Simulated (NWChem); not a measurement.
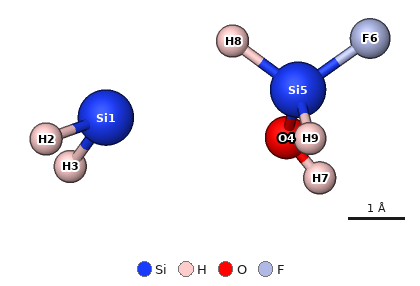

The input geometry (ball-and-stick view, seen at a tilt; atoms are numbered from 1 in the order of the input). Bond lengths as drawn: F–Si 1.60 Å, H–O 0.96 Å, H–Si 1.47 to 1.53 Å and O–Si 1.63 Å.

Single-point calculation, with input and output: Si$_{2}$H$_{5}$OF

System: Si$_{2}$H$_{5}$OF.
Method: TPSS/cc-pVDZ, RKS, dispersion D3(BJ) (NWChem 7.3.0).

## The input
```
start sp
title "FH5OSi2"
memory total 2200 mb
geometry units bohr noautosym nocenter noautoz
Si -0.92823347  0.88552566 -0.40364550
H   1.58793686  1.09339554  0.98738190
H  -0.65970339 -1.97892120 -0.58373640
O  -4.84540896  0.99000862 -6.03485928
Si -4.39973595  3.90923864 -5.16146566
F  -6.63573549  5.68125372 -6.14030599
H  -4.63020695  0.54960795 -7.77754581
H  -4.44393665  3.91003232 -2.37602825
H  -2.04659229  4.96565223 -6.25076049
end
basis spherical bse
* library cc-pVDZ
end
dft
xc xtpss03 ctpss03
disp vdw 4
grid fine
convergence energy 1e-08
iterations 100
mulliken
print low
end
task dft energy
```

Hardware: 1 thread of Intel Xeon (Granite Rapids), 16 GiB of memory available, shared host.

Run as:
```bash
nwchem sp.nw > sp.out
```

## The program's output
```
Northwest Computational Chemistry Package (NWChem) 7.3.0
             --------------------------------------------------------

           Job information
           ---------------

    nwchem branch   = 7.3.0
    use scalapack   = T
    input           = sp.nw
    prefix          = sp.
    data base       = ./sp.db
    status          = startup
    nproc           =        1

           Memory information
           ------------------

    heap     =     72089594 doubles =      550.0 Mbytes
    stack    =     72089599 doubles =      550.0 Mbytes
    global   =    144179200 doubles =     1100.0 Mbytes (distinct from heap & stack)
    total    =    288358393 doubles =     2200.0 Mbytes
    verify   = yes
    hardfail = no

           Directory information
           ---------------------

  0 permanent = .
  0 scratch   = .

                                NWChem Input Module
                                -------------------

                                      FH5OSi2
                                      -------

                             Geometry "geometry" -> ""
                             -------------------------

 Output coordinates in a.u. (scale by  1.000000000 to convert to a.u.)

  No.       Tag          Charge          X              Y              Z
 ---- ---------------- ---------- -------------- -------------- --------------
    1 Si                  14.0000    -0.92823347     0.88552566    -0.40364550
    2 H                    1.0000     1.58793686     1.09339554     0.98738190
    3 H                    1.0000    -0.65970339    -1.97892120    -0.58373640
    4 O                    8.0000    -4.84540896     0.99000862    -6.03485928
    5 Si                  14.0000    -4.39973595     3.90923864    -5.16146566
    6 F                    9.0000    -6.63573549     5.68125372    -6.14030599
    7 H                    1.0000    -4.63020695     0.54960795    -7.77754581
    8 H                    1.0000    -4.44393665     3.91003232    -2.37602825
    9 H                    1.0000    -2.04659229     4.96565223    -6.25076049

      Atomic Mass
      -----------

      Si                27.976930
      H                  1.007825
      O                 15.994910
      F                 18.998400

 Effective nuclear repulsion energy (a.u.)     202.6290928148

            Nuclear Dipole moment (a.u.)
            ----------------------------
        X                 Y               Z
 ---------------- ---------------- ----------------
  -183.2689653900   134.7178194800  -197.4538734400

            XYZ format geometry
            -------------------
     9
 geometry
 Si                   -0.49120003     0.46860003    -0.21360002
 H                     0.84030006     0.57860004     0.52250004
 H                    -0.34910003    -1.04720008    -0.30890002
 O                    -2.56408018     0.52389004    -3.19351023
 Si                   -2.32824017     2.06868015    -2.73133020
 F                    -3.51148025     3.00639021    -3.24931023
 H                    -2.45020018     0.29084002    -4.11570030
 H                    -2.35163017     2.06910015    -1.25734009
 H                    -1.08301008     2.62771019    -3.30776024

 ==============================================================================
                                internuclear distances
 ------------------------------------------------------------------------------
       center one      |      center two      | atomic units |       a.u.
 ------------------------------------------------------------------------------
    2 H                |   1 Si               |     2.88258  |     2.88258
    3 H                |   1 Si               |     2.88264  |     2.88264
    5 Si               |   4 O                |     3.07950  |     3.07950
    6 F                |   5 Si               |     3.01627  |     3.01627
    7 H                |   4 O                |     1.81031  |     1.81031
    8 H                |   5 Si               |     2.78579  |     2.78579
    9 H                |   5 Si               |     2.79997  |     2.79997
 ------------------------------------------------------------------------------
                         number of included internuclear distances:          7
 ==============================================================================

 ==============================================================================
                                 internuclear angles
 ------------------------------------------------------------------------------
        center 1       |       center 2       |       center 3       |  degrees
 ------------------------------------------------------------------------------
    2 H                |   1 Si               |   3 H                |    91.17
    5 Si               |   4 O                |   7 H                |   119.11
    4 O                |   5 Si               |   6 F                |   110.95
    4 O                |   5 Si               |   8 H                |   106.35
    4 O                |   5 Si               |   9 H                |   111.65
    6 F                |   5 Si               |   8 H                |   108.21
    6 F                |   5 Si               |   9 H                |   105.97
    8 H                |   5 Si               |   9 H                |   113.72
 ------------------------------------------------------------------------------
                            number of included internuclear angles:          8
 ==============================================================================

 Summary of "ao basis" -> "" (spherical)
 ------------------------------------------------------------------------------
       Tag                 Description            Shells   Functions and Types
 ---------------- ------------------------------  ------  ---------------------
 *                          cc-pVDZ                   on all atoms

                                 NWChem DFT Module
                                 -----------------

                                      FH5OSi2

                      Basis "ao basis" -> "ao basis" (spherical)
                      -----
  [basis functions not shown]

 Summary of "ao basis" -> "ao basis" (spherical)
 ------------------------------------------------------------------------------
       Tag                 Description            Shells   Functions and Types
 ---------------- ------------------------------  ------  ---------------------
 Si                         cc-pVDZ                  8       18   4s3p1d
 H                          cc-pVDZ                  3        5   2s1p
 O                          cc-pVDZ                  6       14   3s2p1d
 F                          cc-pVDZ                  6       14   3s2p1d

  Caching 1-el integrals
   Time after variat. SCF:      1.0

     ---------------------------------------------
      Total Density - Mulliken Population Analysis
     ---------------------------------------------

    Atom       Charge   Shell Charges
 -----------   ------   -------------------------------------------------------
    1 Si  14    13.69   2.00  2.01  0.94  0.86  6.00  0.92  0.88  0.08
    2 H    1     1.15   0.72  0.42  0.01
    3 H    1     1.14   0.71  0.42  0.01
    4 O    8     8.71   2.00  0.86  0.85  3.09  1.90  0.00
    5 Si  14    12.88   2.00  2.01  0.71  0.35  6.01  1.02  0.46  0.32
    6 F    9     9.56   2.00  0.91  1.00  3.52  2.12  0.00
    7 H    1     0.68   0.53  0.08  0.07
    8 H    1     1.09   0.70  0.38  0.01
    9 H    1     1.11   0.69  0.40  0.01
   Time prior to 1st pass:      1.0

           Memory utilization after 1st SCF pass:
           Heap Space remaining (MW):       36.18            36182170
          Stack Space remaining (MW):       72.09            72088892

   convergence    iter        energy       DeltaE   RMS-Dens  Diis-err    time
 ---------------- ----- ----------------- --------- --------- ---------  ------
 d= 0,ls=0.0,diis     1   -757.0285026789 -9.60D+02  1.67D-02  7.34D-01     4.0
 d= 0,ls=0.0,diis     2   -756.8769323536  1.52D-01  9.97D-03  2.52D+00     6.7
 d= 0,ls=0.0,diis     3   -757.1172459207 -2.40D-01  1.56D-03  2.23D-02     9.3
 d= 0,ls=0.0,diis     4   -757.1190015242 -1.76D-03  6.62D-04  4.51D-03    12.0
 d= 0,ls=0.0,diis     5   -757.1193270917 -3.26D-04  2.51D-04  1.72D-03    14.8
  Resetting Diis
 d= 0,ls=0.0,diis     6   -757.1194869921 -1.60D-04  5.16D-05  1.35D-05    17.6
 d= 0,ls=0.0,diis     7   -757.1194886279 -1.64D-06  4.32D-05  1.38D-06    20.4
 d= 0,ls=0.0,diis     8   -757.1194881940  4.34D-07  2.87D-05  2.62D-06    23.2
 d= 0,ls=0.0,diis     9   -757.1194889714 -7.77D-07  3.84D-06  4.82D-08    26.0
 d= 0,ls=0.0,diis    10   -757.1194889862 -1.48D-08  2.83D-07  6.73D-10    28.8
 d= 0,ls=0.0,diis    11   -757.1194889863 -6.18D-11  9.97D-08  2.74D-10    31.6

         Total DFT energy =     -757.119488986270
      One electron energy =    -1452.057703959706
           Coulomb energy =      555.186776340053
    Exchange-Corr. energy =      -62.870090914030
 Nuclear repulsion energy =      202.629092814818

    Dispersion correction =       -0.007563267405

 Numeric. integr. density =       50.000000776313

     Total iterative time =     30.6s

     ---------------------------------------------
      Total Density - Mulliken Population Analysis
     ---------------------------------------------

    Atom       Charge   Shell Charges
 -----------   ------   -------------------------------------------------------
    1 Si  14    13.88   2.00  2.02  0.95  0.84  6.01  1.14  0.82  0.10
    2 H    1     1.07   0.73  0.33  0.01
    3 H    1     1.06   0.73  0.32  0.01
    4 O    8     8.31   2.01  0.84  0.85  2.89  1.72  0.01
    5 Si  14    13.39   2.00  2.03  0.75  0.26  6.01  1.35  0.48  0.51
    6 F    9     9.29   2.01  0.90  1.01  3.34  2.03  0.00
    7 H    1     0.83   0.69  0.06  0.08
    8 H    1     1.06   0.74  0.30  0.01
    9 H    1     1.11   0.75  0.36  0.01

     -------------------------------------------
      Total Density - Lowdin Population Analysis
     -------------------------------------------

    Atom       Charge   Shell Charges
 -----------   ------   -------------------------------------------------------
    1 Si  14    13.77   2.00  1.84  0.96  0.75  5.95  1.12  1.01  0.15
    2 H    1     1.10   0.63  0.43  0.03
    3 H    1     1.09   0.63  0.42  0.03
    4 O    8     8.08   1.91  0.80  0.67  2.71  1.97  0.02
    5 Si  14    13.74   2.00  1.79  0.67  0.41  5.91  1.32  0.80  0.85
    6 F    9     9.10   1.92  0.93  0.86  3.21  2.18  0.00
    7 H    1     0.94   0.56  0.17  0.21
    8 H    1     1.08   0.64  0.40  0.04
    9 H    1     1.10   0.64  0.43  0.03

 Task  times  cpu:       31.6s     wall:       31.6s
 Total times  cpu:       31.6s     wall:       31.6s
```

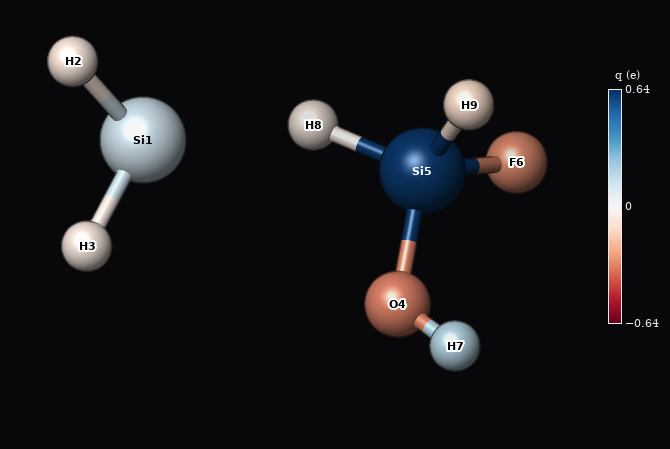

Mulliken charges, as the colour of each atom (ball-and-stick view, seen at a tilt; atoms are numbered from 1 in the order of the input). By element: Si +0.12 to +0.61, H −0.11 to +0.17, O −0.31 and F −0.29 e.

## Key numbers

- outcome: converged
- total energy: −757.119489 hartree
- dispersion energy: −0.007563 hartree
- wall time: 32 s
- peak memory: 0.12 GiB
